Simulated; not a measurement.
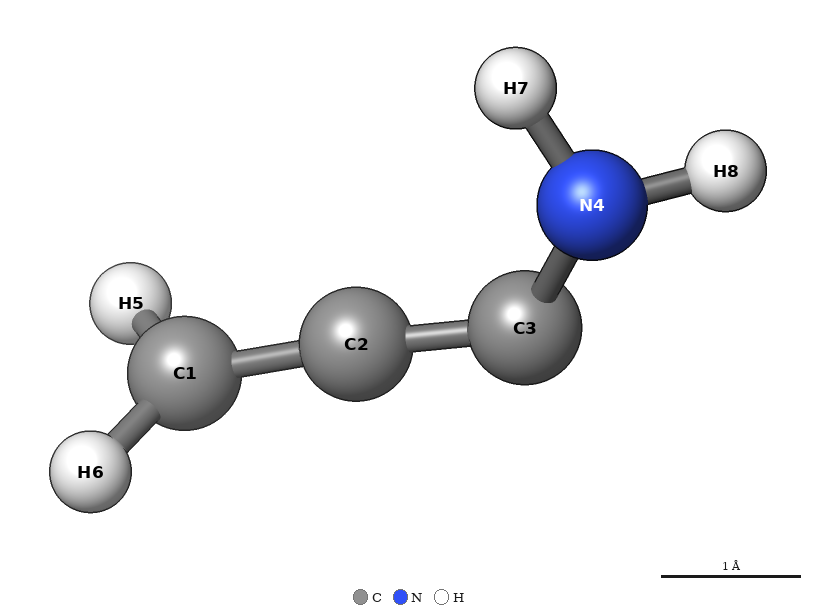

Orthographic view with a scale bar. State: charge −1, singlet. The computed structure is the end point of a PBE0-D4/def2-TZVPD optimisation. No frequency run is at hand to confirm it as a minimum.

Reconstruct the coordinates (Å) as seen: x to the right, y up, z towards the viewer, origin at the mean of the atomic positions.

```xyz
8
C3H4N
C   -1.49  -0.64  -0.79
C   -0.24  -0.42  -0.33
C    0.98  -0.30   0.04
N    1.46   0.58   1.02
H   -1.88  -0.13  -1.67
H   -2.17  -1.35  -0.32
H    0.91   1.43   1.16
H    2.43   0.83   0.88
```

Timing: the PBE0-D4/def2-TZVPD run behind this (8 atoms in its input) took 39 s (wall time) on 2 threads of Arm Neoverse V2. The host was shared, so the time is rough. The program was a development build.
